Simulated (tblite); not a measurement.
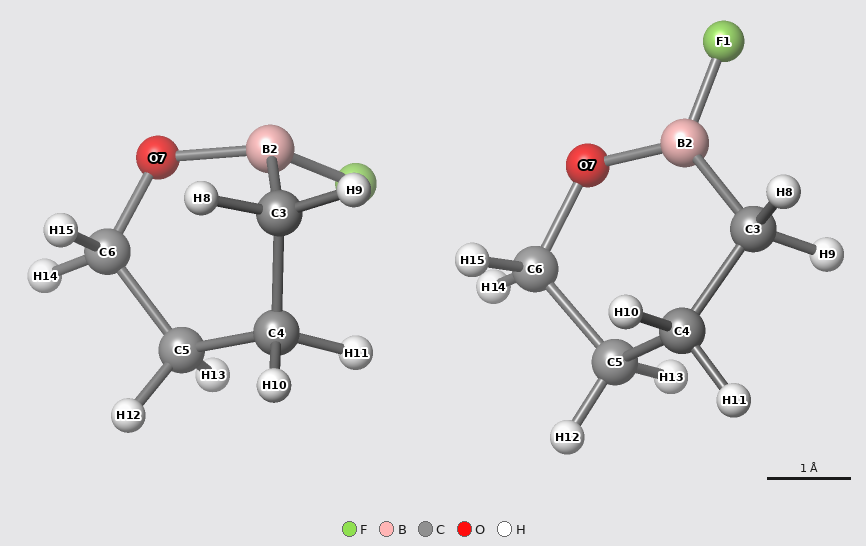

Two geometries of C4H8BFO, drawn at one scale. One is the start of a relaxation, the other its converged end. Style: ball-and-stick. Shown at a tilt.

The calculation used tblite 0.8.0, GFN2-xTB geometry optimisation, gas phase. 

Which geometry has the lower energy?

Answer. The right one is the relaxed one. F1 moves most after the best rigid fit: 2.08 Å. Largest moves by element: F 2.08 Å, H 1.81 Å, C 0.65 Å, B 0.27 Å, O 0.18 Å. Some distances before and after: B2–O7 1.477 → 1.332 Å, F1–B2 1.468 → 1.337 Å, C3–C4 1.495 → 1.534 Å, C6–O7 1.378 → 1.414 Å. Bond angles that change, for instance: B2–O7–C6 109.3° → 122.0°, C3–B2–O7 111.7° → 124.1°, F1–B2–C3 112.0° → 120.8°. Groups turn about C3–C4 by about 95°, C4–C5 by about 60°. The energy falls by 46.2 kcal/mol in 96 geometry steps.

The GFN2-xTB geometry optimisation behind this (15 atoms in its input) needed 0.81 s on one thread of Arm Neoverse N1, with a peak memory of 0.18 GiB. The host was shared with other jobs, which can slow a run.
